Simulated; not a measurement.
# NaF: vibrational heat capacity

NaF (space group F4̄3m, No. 216), with a = 5.090 Å. The phonons behind the curve were computed with PBEsol from force constants that density-functional perturbation theory gave on 4 × 4 × 4 wavevectors, at the computed lattice constants.

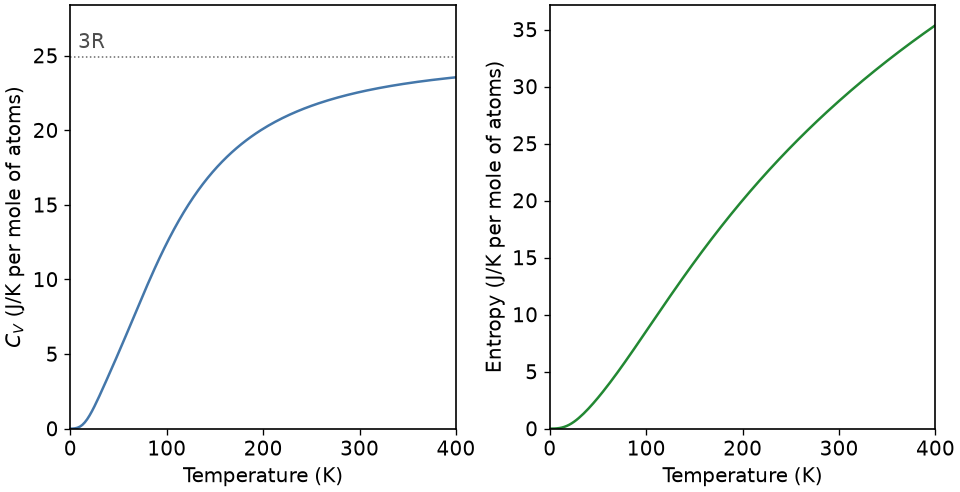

At 300 K the heat capacity is 22.6 J/K per mole of atoms, 90 % of the classical 3R = 24.9. Half of 3R is reached at 100 K and 90 % at 292 K. The highest phonon frequency is 396 cm⁻¹, which corresponds to 570 K: far below that temperature the stiffest modes are hardly excited. The vibrational entropy at 300 K is 28.7 J/K per mole of atoms. The calculation is harmonic and at constant volume, so a measured heat capacity at constant pressure lies somewhat higher at high temperature.

This is a hypothetical crystal: its structure was drawn up for calculations, not measured.

Run time: 39 s on 4 threads of Intel Xeon Platinum 8488C (Sapphire Rapids), shared host (DFPT phonons, PBEsol, NaF, 2 atoms, k-mesh 8×8×8, cutoff 420 eV, q-mesh 4×4×4).
